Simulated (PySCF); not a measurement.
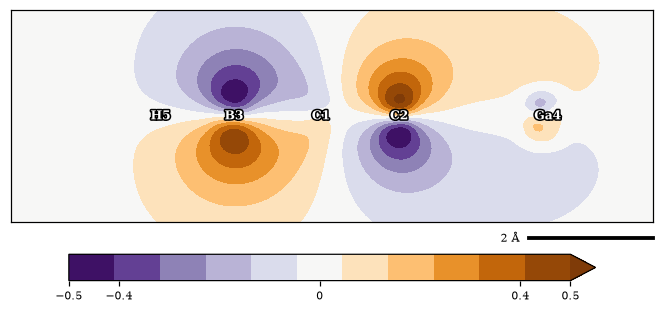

C2HBGa (SMILES [BH+]C#[C][Ga]) (charge +1). The LUMO on a plane that holds the molecular axis (values in Å⁻³ᐟ²; the overall sign is arbitrary).

Geometry: B3LYP-D3(BJ)/def2-SVP.

Method: PySCF 2.14.0, Gaussian-basis quantum chemistry of an isolated molecule with PySCF, energy and nuclear gradient, functional PBE0.

Input

```
import pyscf.grad
from pyscf import gto, dft

system = gto.M(
    atom='''
C     -0.750835    -2.010148     0.180267
C     -0.577203    -2.386980    -1.005200
B     -0.945687    -1.589434     1.503046
Ga    -0.246764    -3.102790    -3.252990
H     -1.109930    -1.234790     2.617974
''',
    verbose=3,
    max_memory=3720,
    basis='def2-tzvpd',
    charge=1,
)

calc0 = dft.RKS(system, xc='pbe0')
calc0 = calc0.density_fit(auxbasis='def2-universal-jkfit')
calc0.max_cycle = 100
calc0.grids.level = 3
calc0.conv_tol = 1e-09
calc0.kernel()
if not calc0.converged:
    calc0 = calc0.newton().run(calc0.mo_coeff, calc0.mo_occ)

energy = calc0.e_tot
print('E = %.10f Eh' % energy)
grad = calc0.Gradients().kernel()
dip = calc0.dip_moment()
pop, q = calc0.mulliken_pop()
```

Command:

```sh
OMP_NUM_THREADS=2 python job.py
```

Question: Describe this orbital and give its energy.

Answer: It lies mainly on B3 (about 45 %), C2 (about 30 %), C1 (about 15 %) and Ga4 (about 10 %); it vanishes on the molecular axis (π type). It is one of a degenerate set, so its orientation is arbitrary. Its energy is −8.12 eV.

Timing: the PySCF run behind this (5 atoms in its input) took 13 s of wall time on 2 threads of Arm Neoverse V2. The host was shared, so the time is rough.
